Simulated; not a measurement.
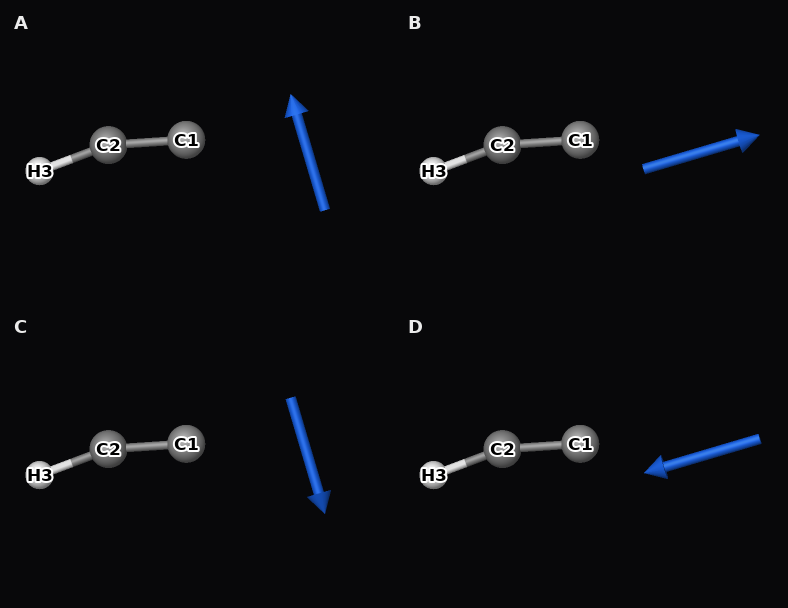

The same molecule four times, each with an arrow. Charge 0, doublet. Geometry: atoms displaced at random (about 0.07 Å) from a stationary point of GFN2-xTB. Properties computed with UKS r2SCAN-D4/def2-TZVPP.

> Which arrow points along the dipole moment, from the negative to the positive end?

D. The dipole moment is 0.77 D; it points from the side of C1 to the side of H3 (the outermost atoms at the two ends).

Cost: the r2SCAN-D4/def2-TZVPP run behind this (3 atoms in its input) needed 0.95 s (wall time) on 4 threads (processor not recorded). The program was a development build.
